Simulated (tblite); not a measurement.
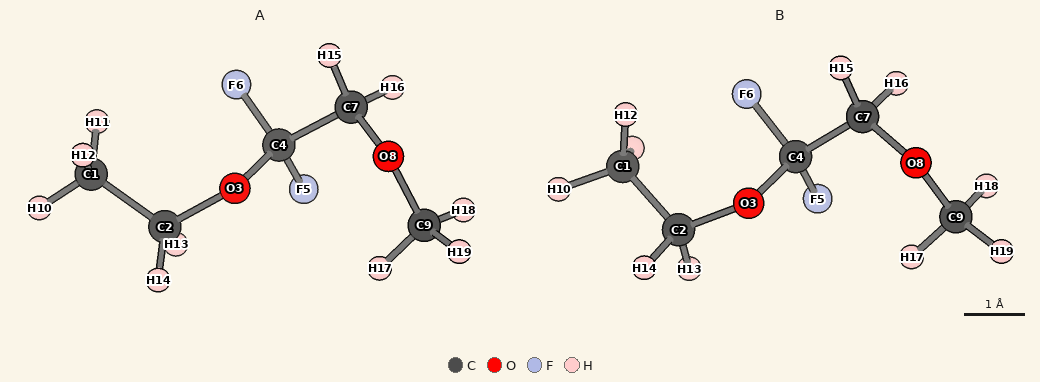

Two geometries of C₅H₁₀F₂O₂, drawn at one scale. One is the start of a relaxation, the other its converged end. The picture is a ball-and-stick view, seen at a tilt.

Theory: GFN2-xTB geometry optimisation, gas phase in tblite. 

Which one is relaxed?

Answer. Structure A is the relaxed one. After 148 geometry steps the energy has fallen by 76.0 kJ/mol. The atom that moves furthest after the best rigid fit is H12 (1.04 Å). Largest moves by element: H 1.04 Å, F 0.47 Å, C 0.41 Å, O 0.38 Å. Some distances before and after: O3–C4 1.397 → 1.329 Å, C1–H10 1.144 → 1.087 Å, C2–O3 1.388 → 1.441 Å, C4–C7 1.498 → 1.541 Å. Bond angles that change, for instance: O3–C4–F6 106.5° → 112.9°, H15–C7–H16 103.8° → 109.7°, O8–C9–H19 111.1° → 105.9°. Groups turn about C2–O3 by about 30°, C1–C2 by about 25°. The run took 1.5 s on 1 thread of Arm Neoverse N1 (shared host).
